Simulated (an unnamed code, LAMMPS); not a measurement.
# Liquid acetonitrile at 298 K (114 atoms): cost and accuracy of settings, part 3 of 3

One fixed geometry of liquid acetonitrile at 298 K (114 atoms) is solved on a ladder of settings. A setting counts as converged where the r.m.s. difference of forces stays under 1 % of the r.m.s. force.

unnamed code; Kohn-Sham DFT, PBE+D4, PAW (set soft_2), plane waves.

The cell: 38 C, 19 N and 57 H. The network of contacts between molecules at the start is that of the classical potential that made the cell. The density was typed from a rule of thumb and may lie off the real one at this temperature. Only the Γ point is sampled in the main run, in a cell whose shortest periodic width is 12 Å.

So far. Step 8 (Support functions low): Forces differ from the reference by 7.0 meV/Å r.m.s., 0.70 % of their size, within a tolerance of 1 %; the energy by -3.7 meV/atom and the pressure by -0.029 GPa. It took 79 s and 12 cycles; the reference's time can't be set against it, since the two runs asked for unlike analyses. Step 9 (R2SCAN+rVV10 (500 eV)): Forces differ from the reference by 290 meV/Å r.m.s., 29 % of their size; the pressure by -1.4 GPa and the gap by +0.43 eV.

### Step 11. What the reference run shows

With the settings judged, the reference run is read for its physics.

Neighbours are counted within 1.34 Å (H-C), 1.85 Å (C-C), 1.62 Å (C-N).

Length of the force by element and coordination:

```csv
element,coordination,atoms,mean length of the force (eV/Å),spread,least,most
C,all,38,1.91,1.13,0.687,6.55
C,2,19,2.06,1.49,0.687,6.55
C,4,19,1.77,0.516,0.802,3.12
H,all,57,0.969,0.523,0.160,2.47
N,all,19,1.63,1.42,0.199,5.08
```

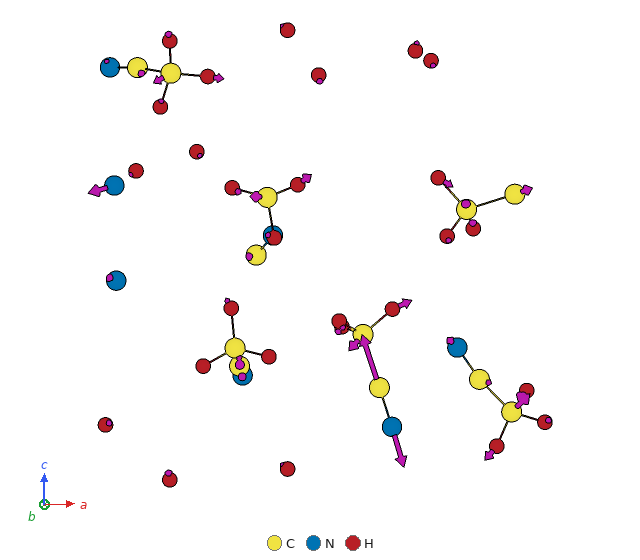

Forces as arrows; the longest in the cell is 6.55 eV/Å. Drawn is a slice 4 Å thick, seen along the normal of the ac plane. Bonds to atoms that aren't drawn are left out.

Löwdin charges by element and coordination (they lack the spilled electrons, 0.043 e an atom on average):

```csv
element,coordination,atoms,mean charge (e),spread,least,most
C,all,38,-0.126,0.358,-0.513,0.250
C,2,19,0.232,0.0106,0.212,0.250
C,4,19,-0.484,0.0142,-0.513,-0.452
H,all,57,0.246,0.0121,0.218,0.269
N,all,19,-0.231,0.0132,-0.251,-0.207
```

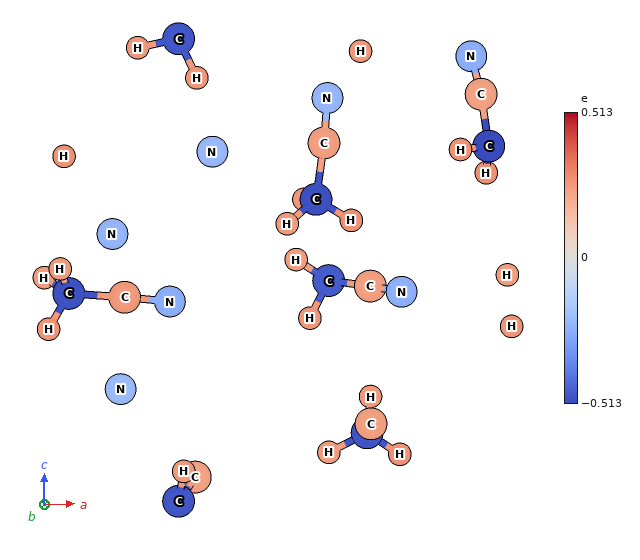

Atoms coloured by Löwdin charge. Drawn is a slice 4 Å thick, seen along the normal of the ac plane. Bonds to atoms that aren't drawn are left out.

Density of states as counts of states in windows of 1 eV (from the Fermi level), total and the larger projections:

```csv
from (eV),to (eV),total,C p,N p,H s,N s,C s
-14,-13,0.0,0.0,0.0,0.0,0.0,0.0
-13,-12,2.9,0.7,0.0,0.7,0.1,1.4
-12,-11,34.5,7.9,0.0,8.2,1.1,16.7
-11,-10,0.6,0.1,0.0,0.2,0.0,0.3
-10,-7,0.0,0.0,0.0,0.0,0.0,0.0
-7,-6,0.1,0.0,0.0,0.0,0.0,0.0
-6,-5,31.8,18.7,0.6,5.4,1.2,5.4
-5,-4,21.6,13.7,0.9,5.1,0.3,1.1
-4,-3,58.9,38.8,2.9,15.6,0.1,0.2
-3,-2,1.7,1.1,0.1,0.4,0.0,0.0
-2,-1,51.1,9.1,29.5,1.6,9.7,0.3
-1,0,61.1,23.6,31.4,5.1,0.5,0.1
0,1,1.8,0.7,0.9,0.1,0.0,0.0
1,5,0.0,0.0,0.0,0.0,0.0,0.0
```

With fixed occupations the program's Fermi level is the highest filled level; weight inside the gap is the broadening of levels at its edges.

Between -17 and -14 eV lie 38 more states.

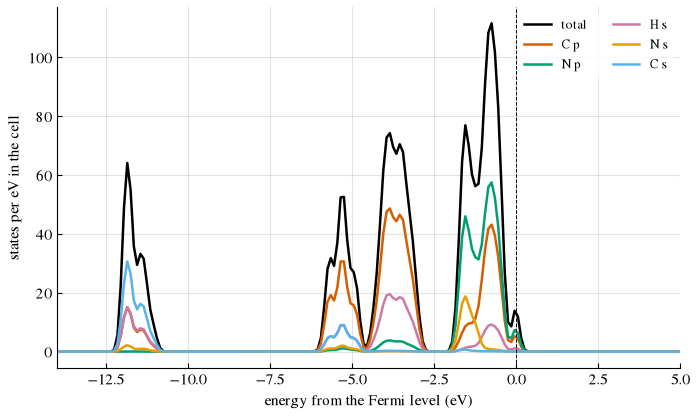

Total and projected density of states, with the broadening of the input.

The levels nearest the highest filled one (over half full), pooled over k-points and spins:

```csv
level less the highest filled one (eV),occupation
-0.495,2
-0.477,2
-0.444,2
-0.359,2
-0.034,2
0,2
5.75,0
6.18,0
6.26,0
6.30,0
6.32,0
6.37,0
```

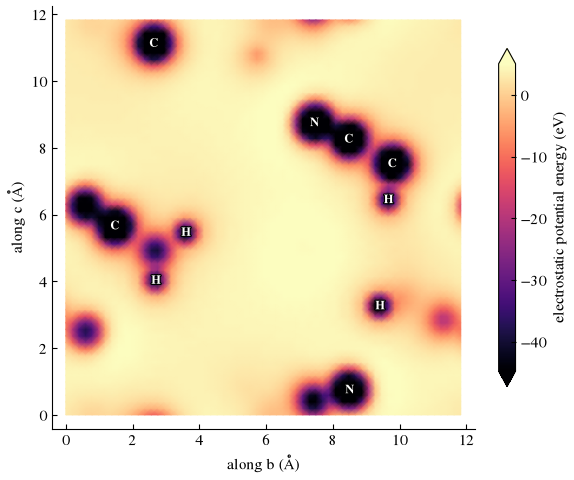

Electrostatic potential energy in the bc plane at fractional x = 0.375, with atoms of H and C and N within 0.2 Å of it. With pseudopotentials it is smooth inside the atoms' cores, unlike the true potential.

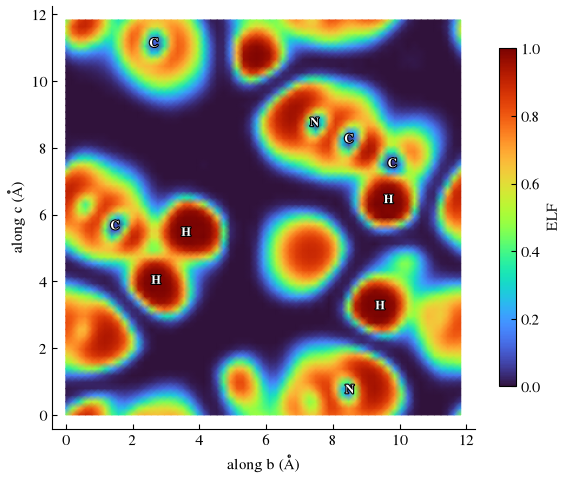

ELF in the bc plane at fractional x = 0.375, with atoms of H and C and N within 0.2 Å of it. It is the smooth field of the valence electrons, not physical close to the nuclei.

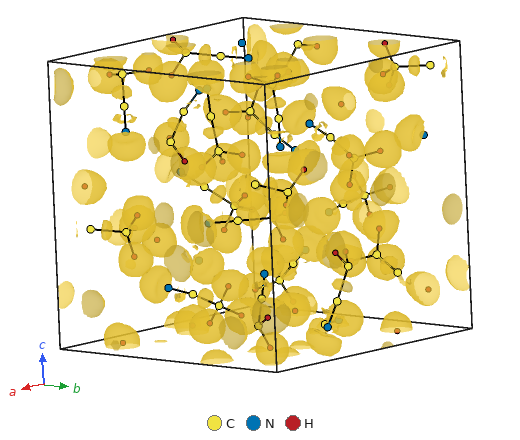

Surface of ELF = 0.85. Bonds to atoms that aren't drawn are left out.

Mean Löwdin charges: C -0.13, H +0.25, N -0.23 e (they miss 1.6 % of the electrons, so they add up to more than the cell's charge).

### Step 12. Structure statistics

Bonds and neighbours are counted at the geometry of the runs.

Density 0.782 g/cm³, 14.53 Å³ an atom.

Pair distribution functions g(r), in bins of 0.2 Å:

```csv
r (Å),total,H-H,H-C,H-N,C-C,C-N,N-N
1.00,3.12,0.00,9.35,0.00,0.00,0.00,0.00
1.20,3.16,0.00,5.25,0.00,0.00,12.61,0.00
1.40,0.81,0.00,0.00,0.00,7.30,0.00,0.00
1.60,0.45,1.45,0.00,0.00,0.79,0.00,0.00
1.80,1.51,6.05,0.00,0.00,0.00,0.00,0.00
2.00,0.46,0.00,1.38,0.00,0.00,0.00,0.00
2.20,0.89,0.24,2.49,0.00,0.00,0.00,0.00
2.40,0.10,0.13,0.00,0.41,0.00,0.00,0.00
2.60,0.50,0.29,0.04,0.80,0.00,2.50,0.00
2.80,0.49,0.47,0.11,2.01,0.00,0.00,0.00
3.00,0.78,0.68,0.37,2.59,0.00,0.51,0.00
3.20,1.19,0.44,0.83,3.99,0.18,1.06,0.00
3.40,0.97,0.42,1.20,1.06,0.31,2.20,0.32
3.60,0.85,0.73,0.79,0.85,0.49,1.64,0.81
3.80,0.98,0.75,0.89,0.89,1.45,1.38,1.01
4.00,1.08,1.25,1.18,0.60,1.15,0.90,1.84
4.20,0.99,0.88,1.02,0.83,1.41,0.88,1.25
4.40,1.02,1.01,0.93,1.04,1.27,0.71,2.29
4.60,1.19,1.32,1.19,0.93,1.68,0.95,0.52
4.80,1.17,1.21,1.40,0.71,1.48,0.75,1.12
5.00,1.06,1.10,1.22,0.85,1.20,0.59,1.16
5.20,1.12,1.35,1.08,0.74,1.53,0.77,1.37
5.40,1.09,1.02,1.31,0.62,1.22,1.23,0.88
5.60,1.04,1.09,1.06,0.95,1.23,0.70,1.17
5.80,1.02,1.32,0.95,0.88,0.98,0.85,0.87
```

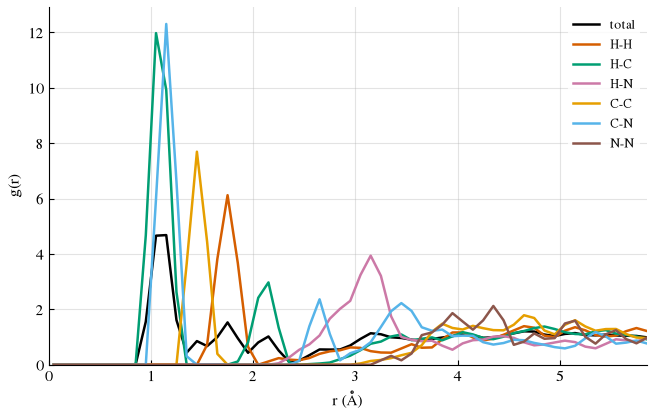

Pair distribution functions, lightly smoothed.

Bonds by pair of elements; cutoffs follow the first minimum of g(r), held within bounds set by covalent radii, and pairs that aren't listed don't count as bonded:

```csv
pair A-B,cutoff (Å),bonds,mean length (Å),spread (Å),shortest (Å),B about A,A about B
H-C,1.34,57,1.09,0.029,1.03,1,1.5
C-C,1.85,19,1.47,0.025,1.42,1,1
C-N,1.62,19,1.17,0.02,1.12,0.5,1
```

How many atoms have how many bonded neighbours:

```csv
element,mean,1,2,4
C,3,0,19,19
H,1,57,0,0
N,1,19,0,0
```

By these cutoffs 50 % of C atoms have 2 and as many 4, all H atoms have 1 and all N atoms have 1 bonded neighbour.

A closer look about C80, which bears the longest force: 8 atoms, nearest first, numbered in the order of the input, with positions taken from that point.

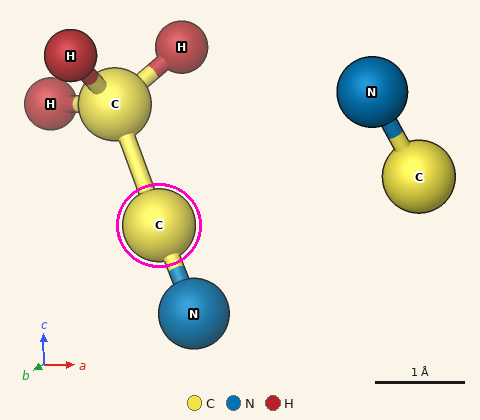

The atoms of the table, within 3.2 Å (arrows a, b, c point along x, y, z); some may hide others; the central atom is ringed.

```csv
atom,x,y,z,distance (Å),bonds,Löwdin charge (e),Fx,Fy,Fz (eV/Å)
C80,0.00,0.00,0.00,0.00,2,0.25,-1.92,1.56,6.07
N81,0.32,-0.29,-1.04,1.12,1,-0.21,1.28,-0.95,-4.45
C79,-0.42,0.31,1.41,1.50,4,-0.49,-1.36,-0.93,-1.41
H82,0.38,0.36,2.08,2.15,1,0.25,1.93,-0.13,0.88
H84,-0.92,1.26,1.53,2.19,1,0.25,-0.34,0.54,-0.56
H83,-1.11,-0.45,1.84,2.20,1,0.22,0.35,0.20,-0.61
C14,2.57,-1.78,0.36,3.14,2,0.25,0.75,0.29,-0.28
N15,1.95,-2.15,1.25,3.16,1,-0.23,-0.79,-0.57,0.80
```

The column of bonds counts only the pairs H-C within 1.34 Å, C-C within 1.85 Å, C-N within 1.62 Å; other neighbours, such as metal atoms beside each other in a compound, aren't counted, and periodic images can show an atom twice.

### Step 13. Outcome

```json
{"free energy per atom": "-155.5862 eV/atom", "pressure": "-0.3481 GPa", "r.m.s. force component": "1.004 eV/Å", "gap (highest filled to lowest empty level)": "5.75 eV", "wall time of the 7 DFT runs": "12 min"}
```

In words: Tightening the reference moves its forces by 0.54 % with a cutoff of 600 eV and 0.052 % with the k-mesh 2×2×2, within the tolerance. Of the other numerical variants, support functions high (0.67 %) and support functions low (0.70 %) stay within 1 % of the reference. Among the changes of functional, dispersion, potentials or spin set against this reference, functional r2SCAN+D4 (500 eV) moves the forces most, by 310 meV/Å r.m.s. (31 %). At 114 atoms the fastest of the runs at a preset level, support functions low, takes roughly 4.5 times the time of plane waves (whose run also made extra analyses, so the like-for-like ratio is larger), in 12 SCF cycles against 11. Differences between support functions and plane waves include what basis error the plane-wave run still has.

Between filled and empty levels lie 5.75 eV (at Γ alone); a semilocal functional tends to put such gaps too low. In a disordered cell it changes from sample to sample and from frame to frame. Counting bonds as in the table, 50 % of C atoms have 2 and as many 4, all H atoms have 1 and all N atoms have 1 bonded neighbour.

**Limits.** The force components of 1.0 eV/Å r.m.s. hold both thermal displacement and the mismatch between the potential that made the cell and DFT, above all in bond lengths inside molecules. The pressure of a single frame lacks the kinetic term.

Measured cost of this study's runs, whether or not they are used above (H3C2N, 114 atoms), on shared hosts:

| program | run | level | k-mesh | cutoff | hardware | wall time |
| --- | --- | --- | --- | --- | --- | --- |
| unnamed code | SCF and DOS | PBE+D4 | 1×1×1 | 420 eV | 4 threads of Arm Neoverse V2 | 18 s |
| unnamed code | SCF and DOS | r2SCAN+D4 | 1×1×1 | 500 eV | 4 threads of Arm Neoverse V2 | 49 s |
| unnamed code | SCF and DOS | PBE+D4, high-accuracy support functions | 1×1×1 | 420 eV | 4 threads of Arm Neoverse V2 | 4.2 min |
| unnamed code | SCF and DOS | PBE+D4 | 1×1×1 | 600 eV | 4 threads of Arm Neoverse V2 | 25 s |
| unnamed code | SCF and DOS | PBE+D4 | 2×2×2 | 420 eV | 4 threads of Arm Neoverse V2 | 2.2 min |
| unnamed code | SCF and DOS | PBE+D4, low-accuracy support functions | 1×1×1 | 420 eV | 4 threads of Arm Neoverse V2 | 79 s |
| unnamed code | SCF and DOS | r2SCAN+rVV10 | 1×1×1 | 500 eV | 4 threads of Arm Neoverse V2 | 2.5 min |

[Logs are printed without paths, hosts, clocks, repeated set-up lines and the standing remarks that a program may print on its own settings, such as how far it seeks lower states.]

[Hosts, paths, dates, database ids (printed as entryN), source tags and the programs' standing remarks are cut or masked in the printed files.]
